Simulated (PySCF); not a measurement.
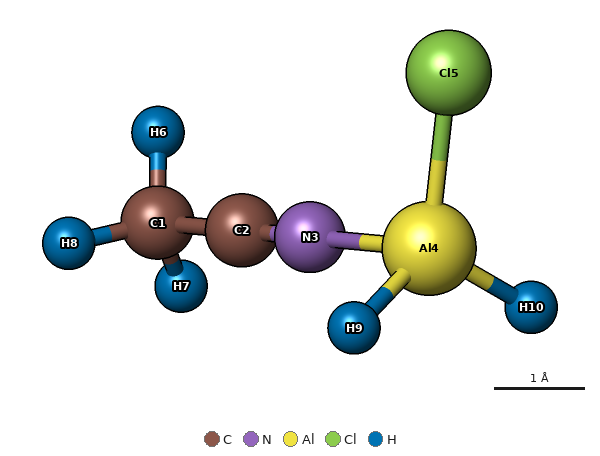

*The input geometry (ball-and-stick view, seen at a tilt; atoms are numbered from 1 in the order of the input). Sticks mark near contacts.*

# Excited-state calculation, with input and output: C$_{2}$H$_{5}$AlClN

C$_{2}$H$_{5}$AlClN, computed with TDA PBE/IGLO-III, vertical, gas phase, core orbitals frozen in the response (PySCF 2.14.0).

The geometry comes from this level: GFN2-xTB. It belongs to a series of runs on one base structure; here: PBE/IGLO-III; 6 states, TDA; guess vsap.

Log:
```
final grid: 83904 points
cycle   1  E = -834.2450365364  dE =  1.229e+00  |g| = 2.566e+00  |ddm| = 4.970e+00
cycle   2  E = -830.0114640063  dE =  4.234e+00  |g| = 5.325e+00  |ddm| = 5.952e+00
cycle   3  E = -835.8377995781  dE = -5.826e+00  |g| = 1.300e+00  |ddm| = 3.650e+00
cycle   4  E = -836.1341803788  dE = -2.964e-01  |g| = 6.023e-01  |ddm| = 1.386e+00
cycle   5  E = -836.2205724462  dE = -8.639e-02  |g| = 2.283e-01  |ddm| = 8.368e-01
cycle   6  E = -836.2293042840  dE = -8.732e-03  |g| = 9.825e-02  |ddm| = 1.232e-01
cycle   7  E = -836.2311986774  dE = -1.894e-03  |g| = 4.014e-02  |ddm| = 7.693e-02
cycle   8  E = -836.2315365086  dE = -3.378e-04  |g| = 9.242e-03  |ddm| = 1.796e-02
cycle   9  E = -836.2315533669  dE = -1.686e-05  |g| = 2.836e-03  |ddm| = 4.958e-03
cycle  10  E = -836.2315552227  dE = -1.856e-06  |g| = 2.718e-04  |ddm| = 1.962e-03
cycle  11  E = -836.2315552351  dE = -1.239e-08  |g| = 9.532e-05  |ddm| = 3.387e-04
cycle  12  E = -836.2315552370  dE = -1.894e-09  |g| = 3.598e-05  |ddm| = 9.378e-05
cycle  13  E = -836.2315552373  dE = -3.106e-10  |g| = 3.852e-06  |ddm| = 3.221e-05
converged SCF energy = -836.2315552373

Static polarisability (au): isotropic 72.708, principal 58.481 63.342 96.301

Singlet excitations
state   eV       nm        f      main configurations
  1   3.8437    322.6   0.00087   H->L 1.00
  2   4.1021    302.2   0.05734   H->L+1 0.97
  3   4.8132    257.6   0.00307   H-1->L 0.99
  4   4.8656    254.8   0.00099   H->L+2 0.84, H-1->L+1 0.16
  5   4.8728    254.4   0.00035   H-1->L+1 0.83, H->L+2 0.16
  6   5.1642    240.1   0.00139   H-2->L 0.99

Triplet excitations (Tamm-Dancoff, eV): 3.7851 3.8022 4.7191 4.7950 4.8544
```

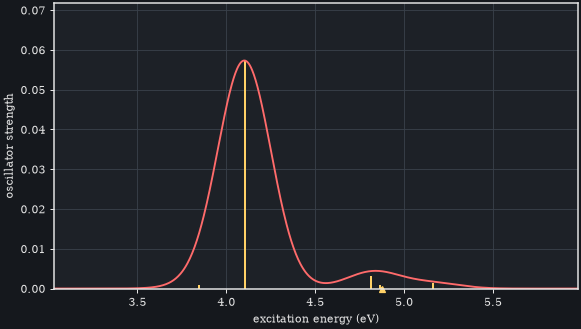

*Computed excitations as sticks (degenerate states added up, dark ones marked on the axis), with a Gaussian envelope of 0.35 eV full width at half maximum, scaled to the tallest.*

Of the 6 states the lowest lies at 3.84 eV (f = 0.001); the strongest line is at 4.10 eV, or 302 nm (f = 0.057).

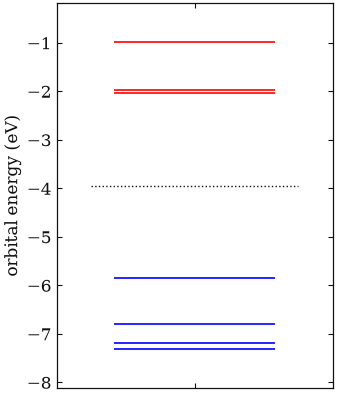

*Orbital energies near the frontier; the dotted line parts filled from empty levels, and levels within 0.02 eV of each other stand side by side.*

Highest filled −5.85 eV, lowest empty −2.03 eV, 3.82 eV apart.

This output came from the following input.

Input:
```
{"job": {"kind": "uv", "xc": "PBE", "basis": "IGLO-III", "nstates": 6, "ntriplets": 5, "tda": true, "scf": {"guess": "vsap"}}, "charge": 0, "multiplicity": 1}
C     -2.185179     0.181237     0.158223
C     -0.774311     0.060953     0.027429
N      0.361567    -0.036341    -0.083775
Al     2.350945    -0.202992    -0.271433
Cl     2.947862    -0.053581     1.675969
H     -2.422732     0.658889     1.108986
H     -2.575183     0.785729    -0.660929
H     -2.638046    -0.809913     0.125502
H      2.375042    -1.612383    -0.919571
H      2.568918     1.033056    -1.182929
```

The first line tells a small driver script what to run in PySCF; the rest is the geometry in Å.

Launched with:
```bash
OMP_NUM_THREADS=1 python <driver script> task.json out
```

Summary:

```tsv
quantity	value
outcome	converged
total energy	−836.231555 hartree
HOMO	−5.85 eV
LUMO	−2.03 eV
dipole moment	8.40 D
mean polarisability	72.71 a.u.
lowest singlet excitation	3.84 eV
hardware	1 CPU thread, shared host
wall time	24 s
peak memory	0.67 GiB
```

Remarks:

Settings noted for this run: PBE/IGLO-III; 6 states, TDA; guess vsap.

Hardware used: one thread of Intel Xeon Platinum 8488C. The machine was shared with other jobs.
